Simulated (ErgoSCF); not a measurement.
# CuCl (cuprous chloride): a first try and a second

Wanted: the energy of CuCl (cuprous chloride), UHSE(Ergo)/pc-1 (Cartesian functions).

Program for the calculation: ErgoSCF 3.8.

2 further runs of the same task are left out: 2 that didn't finish.

## Step 1: The structure to begin with

The species is CuCl (2 atoms), meant as a singlet with charge 0. As SMILES, `[Cl][Cu]`. The shape is that of a PBE0-D4/def2-TZVP optimisation.

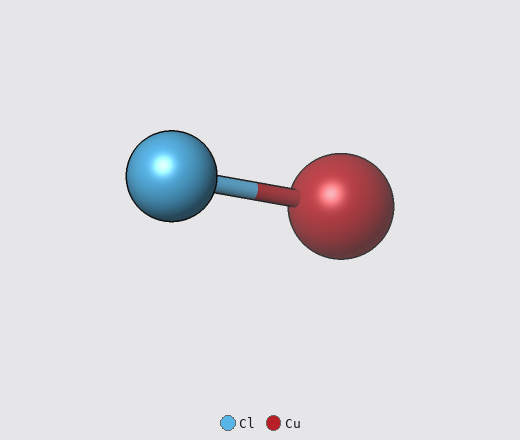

The structure, seen from a chosen angle (chlorine blue, copper red).

## Step 2: The input as first written

File mol.xyz:

```xyz
2

Cl     0.898300    -0.345200     0.446400
Cu    -0.868800     0.285000    -0.442400
```

Command:

```console
ergo -m mol.xyz -e 'set_nthreads(1)' -e 'basis = "cp-1"' -e 'use_6_d_functions = 1' -e 'scf.use_diagonalization = 1' -e 'scf.max_number_of_iterations = 78' -e 'scf.output_mulliken_pop = 1' -e 'XC.type = "GC2"' -e 'scf.convergence_threshold = 1e-06' -e 'tmpdir = "."' -e 'scf.force_unrestricted = 1' -e 'scf.starting_guess_disturbance = 0.1' -e 'run "HSE"'
```

The program printed:

```text
INMA ERGO version 3.8
INMA  basis := cp-1
INMA Basis really set to cp-1
INMA  use_6_d_functions := 1
INMA  use_diagonalization := 1
INMA  max_number_of_iterations := 78
INMA  output_mulliken_pop := 1
INMA  type := GC2
INMA  convergence_threshold := 1e-06
INMA  force_unrestricted := 1
INMA  starting_guess_disturbance := 0.1
INMA running HSE
ERIN error opening file 'cp-1'
ERIN error in read_basisset_file for standard basis set.
ERMA error in basisInfo->add_basisfuncs_for_molecule for main basis set, Basis='cp-1'
```

The script printed:

```text
line 1: RUN failed
line 1: Aborted.
```

Wall time 0.32 s (1 thread of Intel Xeon 6975P-C (Granite Rapids), shared host); peak memory 0.27 GiB.

## Step 3: Reading the log

The input was rejected.

The telling line is `ERMA error in basisInfo->add_basisfuncs_for_molecule for main basis set, Basis='cp-1'`. What is wrong: the input names a basis that the program doesn't know. To mend it: basis set pc-1 in place of cp-1.

## Step 4: Try two

mol.xyz is that of step 2.

The basis set pc-1 is read from a file made from the Basis Set Exchange's data (not shown).

Command:

```console
ergo -m mol.xyz -e 'set_nthreads("env")' -e 'scf.convergence_threshold = 1e-06' -e 'scf.use_diagonalization = 1' -e 'XC.type = "GC2"' -e 'use_6_d_functions = 1' -e 'scf.force_unrestricted = 1' -e 'tmpdir = "."' -e 'basis = "pc-1"' -e 'scf.max_number_of_iterations = 150' -e 'scf.output_mulliken_pop = 1' -e 'spin_polarization = 0' -e 'scf.starting_guess_disturbance = 0.1' -e 'run "HSE"'
```

The program printed:

```text
[...]
INMA  use_6_d_functions := 1
[...]
INSC Energy   1 =      -1298.68597541200
[...]
INDE E_LUMO =         -0.11842854709
[...]
INSC Energy  21 =      -2100.73030466329  ( diff     -0.000000000975888 )
[...]
RESC CONVERGED after  21 iterations.
RESC FINAL ENERGY:      -2100.73030466329
RESC FINAL <S2> =          0.00000000162
[...]
INSC SCF: dipole_moment_x [atomic units] =      -1.79932852
INSC SCF: dipole_moment_y [atomic units] =       0.64169419
INSC SCF: dipole_moment_z [atomic units] =      -0.90500947
[...]
```

Wall time 37 s (1 thread of Intel Xeon 6975P-C (Granite Rapids), shared host); peak memory 0.27 GiB.

## Step 5: Results

At UHSE(Ergo)/pc-1 (Cartesian functions):

```
     quantity           value
 total energy  -2100.73030 Eh
dipole moment          5.37 D
```
